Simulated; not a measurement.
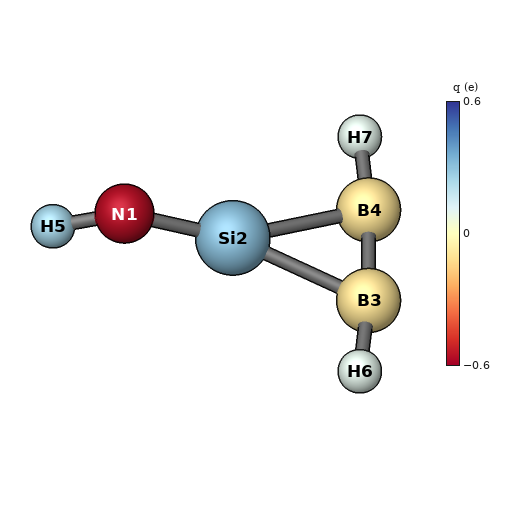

Atoms are coloured by their Mulliken charges. The geometry was computed by an optimisation with PBE0-D4/def2-TZVP. No frequency run is at hand to confirm it as a minimum. Level of theory: RKS PBE0-D4/def2-TZVP.

List the Mulliken charges.

```json
{"atom": "N1", "value (e)": "−0.55"}
{"atom": "Si2", "value (e)": "0.31"}
{"atom": "B3", "value (e)": "−0.10"}
{"atom": "B4", "value (e)": "−0.10"}
{"atom": "H5", "value (e)": "0.25"}
{"atom": "H6", "value (e)": "0.10"}
{"atom": "H7", "value (e)": "0.10"}
```

Mulliken values depend strongly on the basis set and can even reverse the polarity of a bond.

Run time: the PBE0-D4/def2-TZVP run behind this (7 atoms in its input) needed 25 s (wall time) on 2 threads of Arm Neoverse V1. The host was shared with other jobs. The program was a development build.
